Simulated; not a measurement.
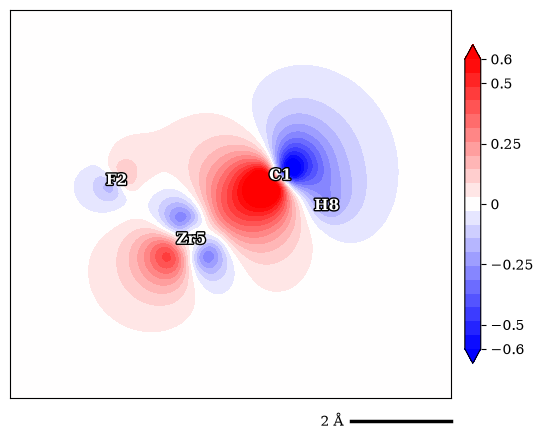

Figure. CH₃F₃Zr (SMILES [CH3][Zr]([F])([F])[F]). The HOMO on the plane of atoms C1, Zr5 and F2 (values in Å⁻³ᐟ²; the overall sign is arbitrary).

Geometry: PBE0-D4/def2-SVP; core potentials replace the inner electrons of Zr.

All numbers below come from isolated molecule in a Gaussian basis; Kohn-Sham density functional theory, functional PBE0.

| atom | x (Å) | y (Å) | z (Å) |
| --- | --- | --- | --- |
| C | -1.0163 | -0.0824 | 0.6444 |
| F | 2.2211 | -0.5981 | 0.4971 |
| F | 0.5688 | -0.5055 | -2.1979 |
| F | 1.0663 | 2.1513 | -0.5561 |
| Zr | 0.8405 | 0.2657 | -0.4824 |
| H | -0.9480 | 0.3372 | 1.6641 |
| H | -1.2287 | -1.1625 | 0.7378 |
| H | -1.8805 | 0.3891 | 0.1430 |

Q: What is the character of this orbital?

A: By Hirshfeld shares it lies mainly on C1 (about 55 %) and Zr5 (about 30 %). Its energy is −8.41 eV.

Time and hardware: the run behind this (8 atoms in its input) needed 9 s of wall time on 2 threads of Arm Neoverse V1. The host was shared, and the program was a development build.
